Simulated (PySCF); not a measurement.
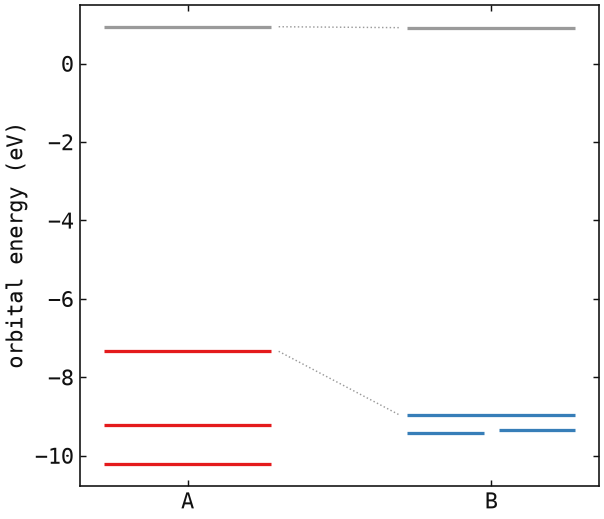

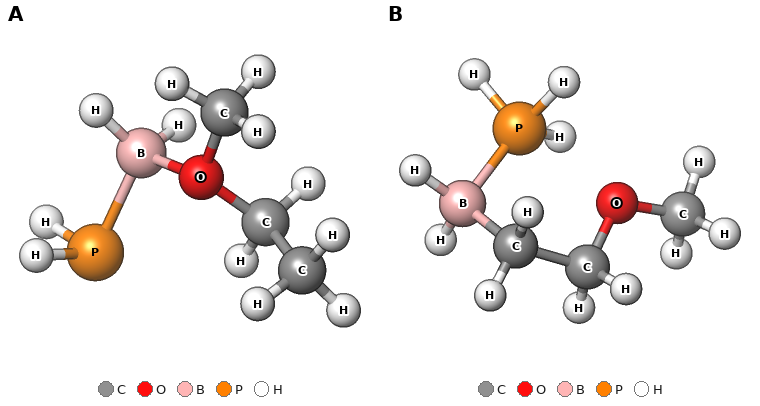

Related molecules: A is C₃H₁₂BOP, SMILES CC[O+](C)[BH2-]P; B is C₃H₁₂BOP, SMILES COCC[BH2-][PH3+]. Frontier orbital energies, CAM-B3LYP/def2-SVPD in PySCF 2.14.0, at a GFN2-xTB geometry (no frequency check); drawn are at most three filled levels and, in grey, the LUMO with any level within 0.03 eV of it; dotted lines join the HOMOs and the LUMOs.

### What does the change do to the frontier levels?

From A to B the HOMO falls by 1.63 eV and the LUMO hardly moves, so the separation goes from 8.28 to 9.89 eV.

Caveats, for all or some of the runs: empty levels above zero depend strongly on the basis; one conformer of a flexible molecule; the tight-binding geometry is rougher than a DFT one and adds to the error.

Time and hardware: of two timed runs behind this (TDDFT CAM-B3LYP/def2-SVPD; inputs of 18 atoms), the shorter took 85 s of wall time and the longer 92 s, on one thread of Arm Neoverse N1. The hosts were shared, so the times are rough.
